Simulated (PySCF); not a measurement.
## Electronic structure of MoO (quintet) in real space

```yaml
atoms:
  - { symbol: Mo, position_ang: [0.0000, 0.0000, -0.2363] }
  - { symbol: O, position_ang: [0.0000, 0.0000, 1.4467] }
```

Core potentials replace the inner electrons of Mo.

All numbers below come from PBE0/def2-TZVPP, non-relativistic Hamiltonian with scalar-relativistic core potentials where named, at a bond length of 1.683 Å in PySCF 2.14.0.

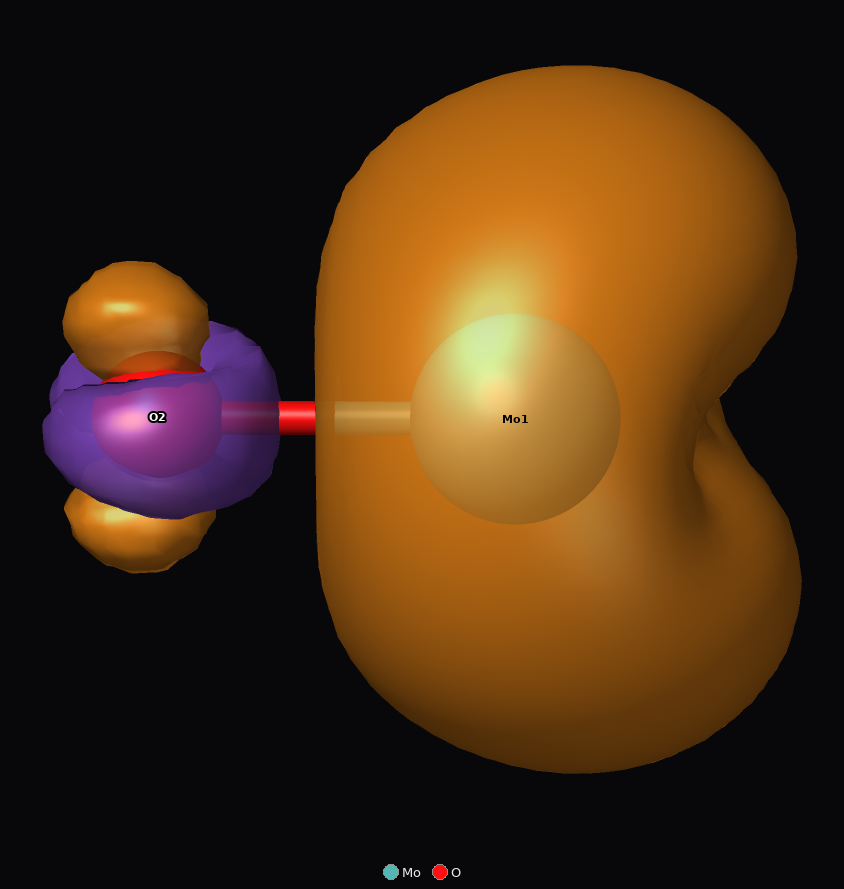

Figure 1. Isosurfaces of the spin density (α minus β) at +0.06 (orange) and −0.06 e/Å³ (purple), seen from one side.

Question: Where is the unpaired spin?

Answer: The unpaired spin (4 electrons) lies mostly on Mo1 (about 4.0), in electrons by Hirshfeld's partition.

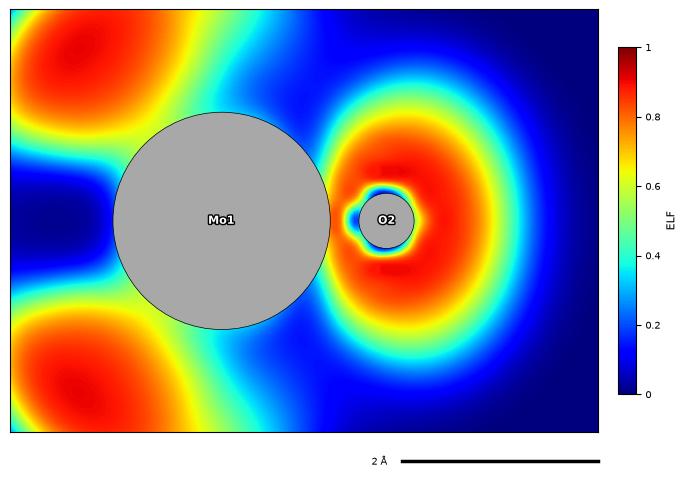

Figure 2. ELF on a plane that holds the molecular axis. Grey discs cover the atomic cores.

Question: Describe what can be read from this map.

Answer: Atoms in the plane: Mo and O.
Mo–O (1.68 Å): the ELF peaks at about 0.80 in the valence shell of O, 0.6 Å from its nucleus, and is about 0.40 at the midpoint.

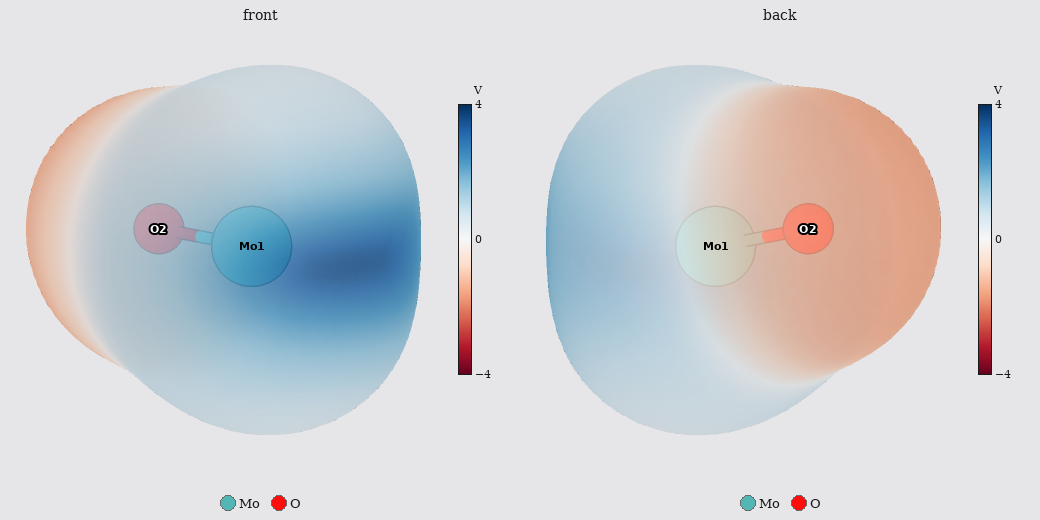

Figure 3. The molecular electrostatic potential painted on the density surface at 0.002 e/bohr³, seen from the front and from behind; red is negative and blue positive.

Question: Which sites attract a positive test charge, and which a negative one?

Answer: A positive charge is drawn to the negative regions and a negative charge to the positive ones. The most negative region (about −1.6 V, or −37 kcal/mol for a unit charge) lies over O2, the most positive (about +3.5 V, or +81 kcal/mol for a unit charge) over Mo1. O2 is a likely acceptor of a hydrogen bond.
